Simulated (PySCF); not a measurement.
**Geometry relaxation of C3H5FO**

- system: C3H5FO, SMILES O=CCCF
- method: PBE0-D3(BJ)/def2-SVP geometry optimisation from a GFN2-xTB Hessian, gas phase (PySCF 2.14.0)

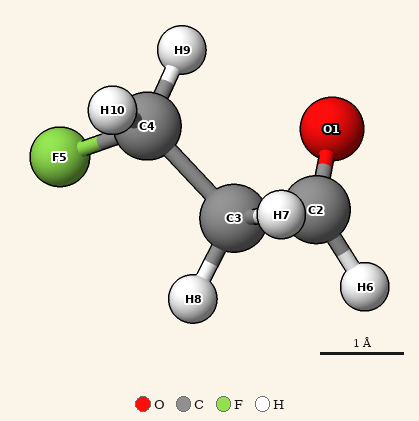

Fig. 1: The structure as given in the input (ball-and-stick view, seen at a tilt; atoms are numbered from 1 in the order of the input). Bond lengths as drawn: C–C 1.51 to 1.52 Å, C–F 1.37 Å, C–H 1.09 to 1.11 Å and C–O 1.20 Å.

The input
```
{"job": {"kind": "geom", "xc": "PBE0", "basis": "def2-SVP", "d3": "d3bj", "grid": 1, "maxiter": 40}, "charge": 0, "multiplicity": 1}
O      1.206352     1.415202     0.851891
C      1.330322     0.452959     0.153366
C      0.234266    -0.524033    -0.191684
C     -1.159592     0.025413     0.090847
F     -1.609601     0.730853    -0.997544
H      2.308466     0.182411    -0.289763
H      0.410801    -1.422596     0.404809
H      0.315269    -0.802492    -1.244054
H     -1.140808     0.720642     0.936089
H     -1.886590    -0.773705     0.263515
```

The first line tells a small driver script what to run in PySCF; the rest is the geometry in Å.

Machine: 1 CPU thread, shared host.

Launched with:
```bash
OMP_NUM_THREADS=1 python <driver script> task.json out
```

What the program printed
```
step      E/eV     max force
  0     -7941.39769   1.1514
  1     -7941.44220   0.4185
  2     -7941.44084   0.4346
  3     -7941.44098   0.3313
  4     -7941.44804   0.1859
  5     -7941.45027   0.0841
  6     -7941.45121   0.0793
  7     -7941.45120   0.1491
  8     -7941.45142   0.0263
  9     -7941.45141   0.0156
```

Trajectory as extended XYZ (Å, eV, eV/Å), 10 frames, from step=0 to step=9
```
10
Properties=species:S:1:pos:R:3:forces:R:3 step=0 energy=-7941.39769
O     1.2064    1.4152    0.8519   -0.1220   0.3230   0.2230
C     1.3303    0.4530    0.1534   -0.1110  -0.4070  -0.2600
C     0.2343   -0.5240   -0.1917   -0.6600   0.8330   0.4430
C    -1.1596    0.0254    0.0908    0.1210  -0.0110  -0.5120
F    -1.6096    0.7309   -0.9975    0.0840   0.1590  -0.2190
H     2.3085    0.1824   -0.2898    0.4800  -0.0020  -0.0960
H     0.4108   -1.4226    0.4048    0.1510  -0.3710   0.1530
H     0.3153   -0.8025   -1.2441    0.0240  -0.2030  -0.2990
H    -1.1408    0.7206    0.9361    0.0850  -0.0410   0.3430
H    -1.8866   -0.7737    0.2635   -0.0530  -0.2790   0.2250
10
Properties=species:S:1:pos:R:3:forces:R:3 step=1 energy=-7941.44220
O     1.1860    1.4947    0.7264    0.0220  -0.3590  -0.2140
C     1.3281    0.4655    0.1174   -0.0150   0.2210   0.1230
C     0.2230   -0.5189   -0.1754   -0.1900   0.2310   0.0390
C    -1.1667    0.0204    0.0903   -0.0420   0.2150  -0.0390
F    -1.5484    0.8523   -0.9433    0.1220  -0.1780   0.2510
H     2.3367    0.1466   -0.2557    0.0140   0.0670   0.0290
H     0.4199   -1.4093    0.4464    0.0190  -0.0620   0.0210
H     0.3029   -0.8533   -1.2229    0.0260  -0.0510  -0.0020
H    -1.1711    0.6089    1.0315   -0.0290  -0.1690  -0.2110
H    -1.9014   -0.8023    0.1629    0.0720   0.0860   0.0020
10
Properties=species:S:1:pos:R:3:forces:R:3 step=2 energy=-7941.44084
O     1.1992    1.4297    0.8037   -0.0610   0.3750   0.2110
C     1.3244    0.4698    0.1012    0.0110  -0.2840  -0.1530
C     0.2182   -0.5249   -0.1598    0.0970  -0.2700  -0.2080
C    -1.1658    0.0281    0.0768   -0.0820   0.0520   0.0800
F    -1.4990    0.8841   -0.9498    0.0440  -0.1290   0.2200
H     2.3125    0.2373   -0.3727   -0.0050  -0.0680  -0.0370
H     0.4121   -1.3859    0.5164   -0.0490   0.1380  -0.0980
H     0.3039   -0.9311   -1.1896   -0.0040   0.1040   0.2320
H    -1.1851    0.5875    1.0337   -0.0400  -0.0730  -0.2080
H    -1.9115   -0.7900    0.1177    0.0900   0.1550  -0.0380
10
Properties=species:S:1:pos:R:3:forces:R:3 step=3 energy=-7941.44098
O     1.1856    1.4561    0.7723    0.0050   0.1330   0.0370
C     1.3281    0.4603    0.1195    0.0170  -0.0340  -0.0100
C     0.2160   -0.5125   -0.1787    0.1590  -0.1620  -0.0240
C    -1.1660    0.0298    0.0827    0.0860  -0.1590   0.0970
F    -1.5521    0.8255   -0.9551   -0.0960   0.2140  -0.2340
H     2.3386    0.1777   -0.2787   -0.0530  -0.0280  -0.0090
H     0.4135   -1.4080    0.4425   -0.0210   0.0480   0.0040
H     0.3026   -0.8623   -1.2214   -0.0210   0.0010   0.0010
H    -1.1669    0.6274    1.0027    0.0140   0.0870   0.1690
H    -1.8906   -0.7894    0.1917   -0.0890  -0.1000  -0.0300
10
Properties=species:S:1:pos:R:3:forces:R:3 step=4 energy=-7941.44804
O     1.1799    1.4932    0.7181    0.0210  -0.1520  -0.1050
C     1.3266    0.4666    0.1102   -0.0110   0.0970   0.0720
C     0.2196   -0.5178   -0.1739   -0.0130   0.0420   0.0100
C    -1.1655    0.0230    0.0893   -0.0420   0.0680  -0.0100
F    -1.5344    0.8675   -0.9312    0.0420  -0.0650   0.1130
H     2.3388    0.1551   -0.2607   -0.0210   0.0310   0.0070
H     0.4177   -1.4051    0.4556    0.0020  -0.0030   0.0090
H     0.3022   -0.8703   -1.2159    0.0060  -0.0130   0.0030
H    -1.1759    0.5920    1.0367   -0.0160  -0.0660  -0.0830
H    -1.9003   -0.7995    0.1493    0.0330   0.0620  -0.0170
10
Properties=species:S:1:pos:R:3:forces:R:3 step=5 energy=-7941.45027
O     1.1767    1.4960    0.7058   -0.0030  -0.0140  -0.0160
C     1.3246    0.4687    0.1027   -0.0130   0.0070   0.0140
C     0.2193   -0.5208   -0.1689    0.0170  -0.0150  -0.0090
C    -1.1646    0.0229    0.0889   -0.0410   0.0190   0.0040
F    -1.5152    0.8906   -0.9160    0.0190  -0.0390   0.0720
H     2.3358    0.1643   -0.2735    0.0040  -0.0050  -0.0110
H     0.4166   -1.4003    0.4729   -0.0010   0.0130   0.0000
H     0.3036   -0.8893   -1.2059    0.0020   0.0050   0.0130
H    -1.1836    0.5692    1.0479   -0.0130  -0.0310  -0.0490
H    -1.9043   -0.7967    0.1236    0.0300   0.0590  -0.0190
10
Properties=species:S:1:pos:R:3:forces:R:3 step=6 energy=-7941.45121
O     1.1684    1.5106    0.6743    0.0220  -0.0470  -0.0210
C     1.3222    0.4713    0.0929    0.0050   0.0450   0.0230
C     0.2191   -0.5239   -0.1638    0.0490  -0.0610  -0.0130
C    -1.1637    0.0218    0.0906   -0.0320  -0.0120   0.0200
F    -1.4934    0.9210   -0.8905   -0.0070  -0.0110   0.0180
H     2.3368    0.1626   -0.2748   -0.0370   0.0030   0.0040
H     0.4178   -1.3955    0.4892   -0.0070   0.0270  -0.0140
H     0.3052   -0.9064   -1.1959   -0.0040   0.0180   0.0180
H    -1.1950    0.5366    1.0653   -0.0060  -0.0020  -0.0210
H    -1.9086   -0.7933    0.0902    0.0190   0.0400  -0.0150
10
Properties=species:S:1:pos:R:3:forces:R:3 step=7 energy=-7941.45120
O     1.1741    1.5022    0.6867   -0.0280   0.1240   0.0780
C     1.3220    0.4721    0.0923    0.0030  -0.1060  -0.0590
C     0.2205   -0.5264   -0.1602   -0.0180  -0.0020  -0.0040
C    -1.1639    0.0212    0.0895    0.0070  -0.0110  -0.0050
F    -1.4882    0.9223   -0.8913    0.0010   0.0090  -0.0050
H     2.3300    0.1732   -0.2948    0.0280  -0.0230  -0.0140
H     0.4176   -1.3922    0.4995    0.0010   0.0030  -0.0070
H     0.3072   -0.9125   -1.1902    0.0000   0.0010   0.0040
H    -1.1994    0.5350    1.0635    0.0000   0.0060   0.0130
H    -1.9110   -0.7901    0.0825    0.0050  -0.0010  -0.0010
10
Properties=species:S:1:pos:R:3:forces:R:3 step=8 energy=-7941.45142
O     1.1728    1.5059    0.6824   -0.0030   0.0190   0.0180
C     1.3223    0.4717    0.0928   -0.0040  -0.0160  -0.0110
C     0.2201   -0.5253   -0.1613    0.0010  -0.0030  -0.0040
C    -1.1640    0.0212    0.0901    0.0020  -0.0040   0.0030
F    -1.4908    0.9209   -0.8912   -0.0010   0.0060  -0.0010
H     2.3322    0.1679   -0.2877    0.0070  -0.0070  -0.0040
H     0.4180   -1.3933    0.4953   -0.0010   0.0010  -0.0030
H     0.3066   -0.9090   -1.1922   -0.0010   0.0020   0.0010
H    -1.1986    0.5360    1.0640    0.0000   0.0010   0.0030
H    -1.9096   -0.7915    0.0853    0.0000   0.0020  -0.0030
10
Properties=species:S:1:pos:R:3:forces:R:3 step=9 energy=-7941.45141
O     1.1728    1.5061    0.6823   -0.0010   0.0030   0.0060
C     1.3221    0.4721    0.0921   -0.0010  -0.0070  -0.0010
C     0.2201   -0.5255   -0.1610   -0.0010   0.0010  -0.0030
C    -1.1640    0.0211    0.0901   -0.0070   0.0060  -0.0020
F    -1.4895    0.9228   -0.8905    0.0030  -0.0080   0.0130
H     2.3318    0.1681   -0.2893    0.0030  -0.0030  -0.0020
H     0.4182   -1.3925    0.4969   -0.0010   0.0000  -0.0040
H     0.3066   -0.9105   -1.1913    0.0000   0.0020   0.0010
H    -1.1993    0.5346    1.0650   -0.0010  -0.0050  -0.0080
H    -1.9100   -0.7916    0.0830    0.0050   0.0100  -0.0010
```

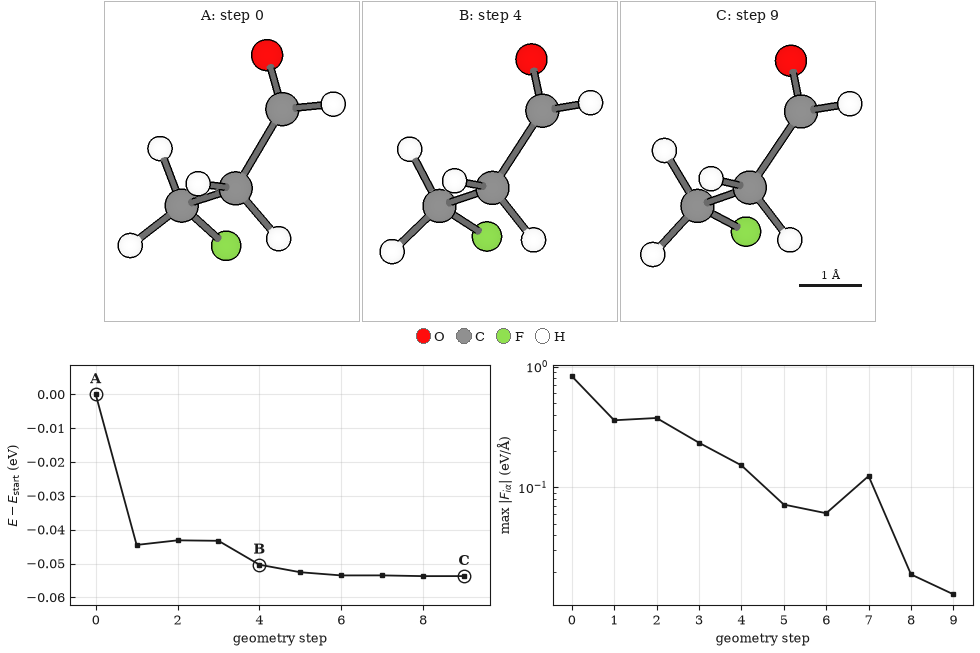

Fig. 2: Frames of the relaxation (ball-and-stick view, seen at a tilt) above the curves, on which the letters mark them (steps are counted from 0).

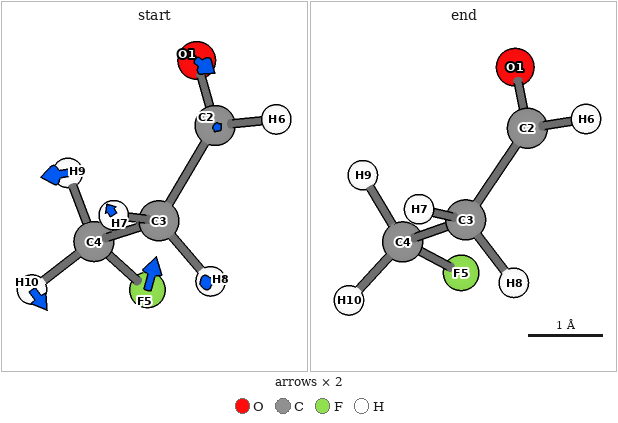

Fig. 3: Before (left) and after (right) the relaxation, at one scale (ball-and-stick view, seen at a tilt). The blue arrows give the displacements, magnified 2 times. The atom that moves furthest after the best rigid fit is F5 (0.25 Å). By element the largest moves are F 0.25 Å, H 0.23 Å, O 0.19 Å, C 0.06 Å. Distances before and after: C3–C4 1.525 → 1.509 Å, C2–H6 1.107 → 1.121 Å, C3–H7 1.093 → 1.106 Å, C3–H8 1.092 → 1.103 Å. Among the angles that change: F5–C4–H10 106.4° → 108.6°, H7–C3–H8 107.7° → 105.5°. Over 9 geometry steps the energy falls by 0.054 eV. Largest force component: 0.83 eV/Å at the start, 0.013 eV/Å at the end. (Atoms are counted from 1 in the order of the input.)

Results in brief

```tsv
quantity	value
outcome	converged
total energy	−291.842959 hartree
wall time	26 s
peak memory	0.38 GiB
```

Hardware used: one thread of Intel Xeon Platinum 8488C. The machine was shared with other jobs.
